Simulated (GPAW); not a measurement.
# Geometry relaxation, with input and output: GeF₂

GeF₂, computed with RPBE/real-space grid, dispersion D3(0), scalar-relativistic datasets (GPAW 26.7.0).

The atoms were displaced at random from an optimised geometry.

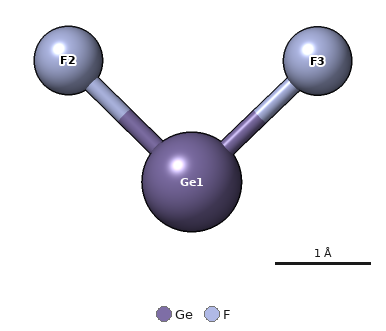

Fig. 1: The starting structure (ball-and-stick view, seen at a tilt; atoms are numbered from 1 in the order of the input). Sticks mark near contacts. Bond lengths as drawn: F–Ge 1.84 to 1.85 Å.

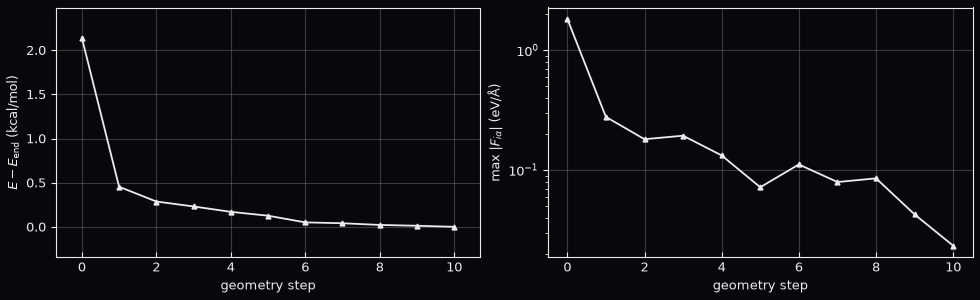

Fig. 2: Progress of the relaxation, step by step (steps are counted from 0).

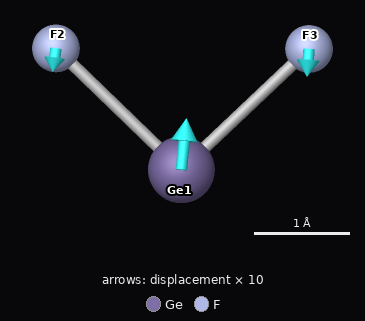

Fig. 3: The starting structure with the displacements as teal arrows, magnified 10 times (ball-and-stick view, seen at a tilt). The two geometries are laid on each other by the best rigid fit. After 10 geometry steps the energy has fallen by 2.14 kcal/mol. The largest force component goes from 1.8 to 0.023 eV/Å. The atom that moves furthest after the best rigid fit is Ge1 (0.055 Å). Largest moves by element: Ge 0.055 Å, F 0.030 Å. Distances before and after: Ge1–F3 1.851 → 1.789 Å, Ge1–F2 1.838 → 1.790 Å. Among the angles that change: F2–Ge1–F3 92.5° → 96.3°. (Atoms are counted from 1 in the order of the input.)

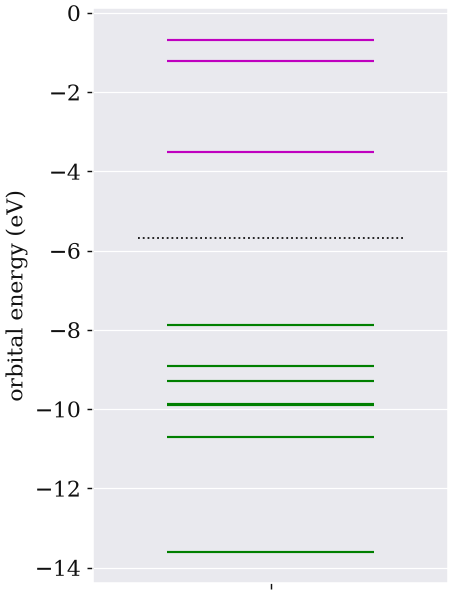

Fig. 4: Orbital energies near the frontier; the dotted line parts filled from empty levels, and levels within 0.02 eV of each other stand side by side. Highest filled −7.88 eV, lowest empty −3.50 eV, 4.38 eV apart.

The input that produced these results follows, with the program's output.

## Input (F2Ge.py)
```python
from ase import Atoms
from ase.calculators.mixing import SumCalculator
from ase.io import write
from ase.optimize import QuasiNewton
from dftd3.ase import DFTD3
from gpaw import GPAW

# Atomic positions
atoms = Atoms(['Ge', 'F', 'F'],
    positions=[[ -0.018798,   0.006631,  -0.829942],
               [  1.330874,  -0.048338,   0.416489],
               [ -1.331642,   0.026324,   0.474931]])
atoms.center(vacuum=5.0)

# GPAW settings
calculator = GPAW(mode='fd',
                  h=0.18,
                  xc='RPBE',
                  occupations={'name': 'fermi-dirac', 'width': 0.02},
                  maxiter=120,
                  symmetry='off',
                  txt='F2Ge.txt')
atoms.calc = SumCalculator([DFTD3(method='RPBE', damping='d3zero'), calculator])

opt = QuasiNewton(atoms, trajectory='F2Ge.traj')
converged = opt.run(fmax=0.05, steps=40)
print('Converged:', converged)
print(f'Final energy            {atoms.get_potential_energy():.5f} eV')
print(f'r(F1-Ge0)               {atoms.get_distance(1, 0):.4f} Ang')
print(f'r(F2-Ge0): {atoms.get_distance(2, 0):.4f} Ang')
write('relaxed.xyz', atoms)
```

Command:
```bash
OMP_NUM_THREADS=1 python F2Ge.py
```

## The program's output
```
Step[ FC]     Time          Energy          fmax
BFGSLineSearch:    0[  0] 00:00:00      -13.524031       1.8370
BFGSLineSearch:    1[  2] 00:00:23      -13.597172       0.2820
BFGSLineSearch:    2[  3] 00:00:31      -13.604429       0.1926
BFGSLineSearch:    3[  5] 00:00:50      -13.606847       0.2083
BFGSLineSearch:    4[  6] 00:00:58      -13.609497       0.1366
BFGSLineSearch:    5[  7] 00:01:06      -13.611387       0.0947
BFGSLineSearch:    6[ 11] 00:01:39      -13.614678       0.1242
BFGSLineSearch:    7[ 13] 00:01:57      -13.615096       0.1086
BFGSLineSearch:    8[ 14] 00:02:05      -13.615927       0.0969
BFGSLineSearch:    9[ 16] 00:02:19      -13.616328       0.0605
BFGSLineSearch:   10[ 20] 00:02:45      -13.616856       0.0236
Converged: True
Final energy            -13.61686 eV
r(F1-Ge0)               1.7901 Ang
r(F2-Ge0): 1.7885 Ang
```

## Trajectory as extended XYZ (Å, eV, eV/Å), 11 frames, from step=0 to step=10
```
3
Properties=species:S:1:pos:R:3:forces:R:3 step=0 energy=-13.52403
Ge    6.3128    5.0550    5.0000   -0.1149  -0.0183   1.8334
F     7.6625    5.0000    6.2464   -0.5289  -0.0989  -0.7735
F     5.0000    5.0747    6.3049    0.6188   0.1348  -1.0475
3
Properties=species:S:1:pos:R:3:forces:R:3 step=1 energy=-13.59717
Ge    6.3103    5.0546    5.0404   -0.0470  -0.0018   0.2781
F     7.6509    4.9978    6.2294    0.1176  -0.0831  -0.0653
F     5.0136    5.0776    6.2818   -0.0823   0.0066  -0.1493
3
Properties=species:S:1:pos:R:3:forces:R:3 step=2 energy=-13.60443
Ge    6.3060    5.0545    5.0570    0.1810  -0.0039   0.0657
F     7.6682    4.9893    6.2282    0.0037  -0.1199  -0.0061
F     4.9995    5.0773    6.2734   -0.1764   0.0274   0.0633
3
Properties=species:S:1:pos:R:3:forces:R:3 step=3 energy=-13.60685
Ge    6.3124    5.0543    5.0706   -0.0246   0.0054  -0.0517
F     7.6775    4.9787    6.2267    0.0012  -0.0767   0.1937
F     4.9835    5.0786    6.2712    0.0279   0.0922   0.0210
3
Properties=species:S:1:pos:R:3:forces:R:3 step=4 energy=-13.60950
Ge    6.3141    5.0546    5.0786    0.0991  -0.0007  -0.0131
F     7.6810    4.9654    6.2411   -0.1325   0.0292   0.0157
F     4.9786    5.0880    6.2692    0.0012   0.0977   0.0352
3
Properties=species:S:1:pos:R:3:forces:R:3 step=5 energy=-13.61139
Ge    6.3199    5.0548    5.0808   -0.0330   0.0038  -0.0048
F     7.6719    4.9625    6.2528    0.0070  -0.0365   0.0094
F     4.9783    5.1036    6.2697    0.0719   0.0571  -0.0234
3
Properties=species:S:1:pos:R:3:forces:R:3 step=6 energy=-13.61468
Ge    6.3266    5.0558    5.0812   -0.0312   0.0025   0.0002
F     7.6645    4.9468    6.2661   -0.0713   0.0055   0.0606
F     4.9869    5.1357    6.2691    0.1114  -0.0503  -0.0219
3
Properties=species:S:1:pos:R:3:forces:R:3 step=7 energy=-13.61510
Ge    6.3272    5.0560    5.0807   -0.0255   0.0021   0.0002
F     7.6629    4.9455    6.2677   -0.0568   0.0345   0.0440
F     4.9889    5.1381    6.2691    0.0794  -0.0722  -0.0164
3
Properties=species:S:1:pos:R:3:forces:R:3 step=8 energy=-13.61593
Ge    6.3258    5.0563    5.0745    0.0412  -0.0013  -0.0024
F     7.6577    4.9504    6.2667    0.0259  -0.0853   0.0381
F     4.9990    5.1305    6.2704   -0.0079  -0.0579   0.0259
3
Properties=species:S:1:pos:R:3:forces:R:3 step=9 energy=-13.61633
Ge    6.3268    5.0562    5.0749    0.0419  -0.0016  -0.0097
F     7.6575    4.9487    6.2678    0.0325  -0.0426   0.0282
F     5.0002    5.1268    6.2707   -0.0188   0.0215   0.0259
3
Properties=species:S:1:pos:R:3:forces:R:3 step=10 energy=-13.61686
Ge    6.3293    5.0562    5.0770    0.0233  -0.0013  -0.0033
F     7.6587    4.9465    6.2708    0.0126   0.0154  -0.0127
F     4.9995    5.1279    6.2708    0.0083  -0.0055   0.0097
```

## Key numbers

| quantity | value |
| --- | --- |
| outcome | converged |
| energy relative to the program's reference atoms | −13.6169 eV |
| dispersion energy | −0.000585 hartree |
| largest force | 0.024 eV/Å |
| HOMO | −7.88 eV |
| LUMO | −3.50 eV |
| dipole moment | 2.88 D |
| hardware | 1 thread of Arm Neoverse V2, 24 GiB of memory available, shared host |
| wall time | 3 min |
| peak memory | 0.64 GiB |
